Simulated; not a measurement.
# Reading g(r): amorphous 71HfO₂–29Al₂O₃ (mol %)

Amorphous 71HfO₂–29Al₂O₃ (mol %) at 6.66 g/cm³. 86 atoms were melted at 5000 K with the pair potential of Pedone and co-workers (2006) and cooled to 300 K at 50 K/ps; then Hf took the place of Zr. After that cell and atoms were relaxed with PBE, which took the density from 6.55 to 6.66 g/cm³. g(r) compares the number of pairs at each distance with that of a uniform spread of atoms, here smoothed by 0.05 Å.

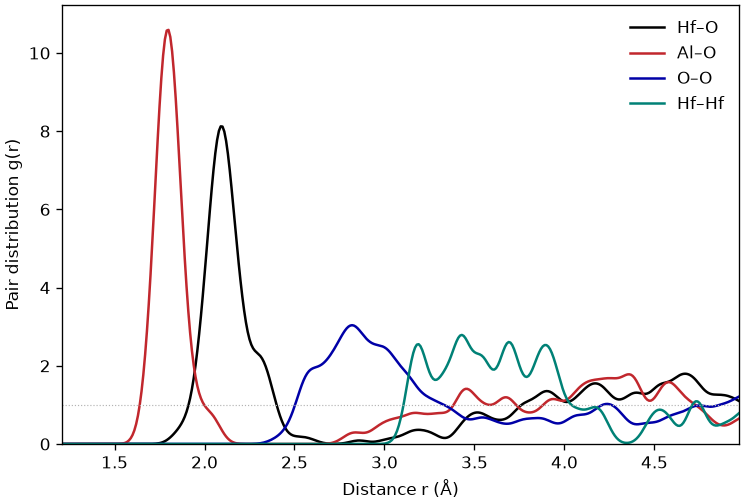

## Read from the plot

1. Whose first peak comes first?
2. How many O neighbours has a Hf atom, and does the number depend on a cutoff?

## Answers

1. Al–O, at 1.80 Å.
2. The Hf–O bonds average 2.15 Å, with a spread of 0.12 Å. Any cutoff between 2.59 and 2.86 Å counts the same neighbours: 6.24 for each Hf atom on average.

Values given without a source come from calculations.

Run time: 3.4 min on 4 threads of Arm Neoverse V1, shared host (cell relaxation, PBE, Hf17Al14O55, 86 atoms, k-mesh 1×1×1, cutoff 420 eV).
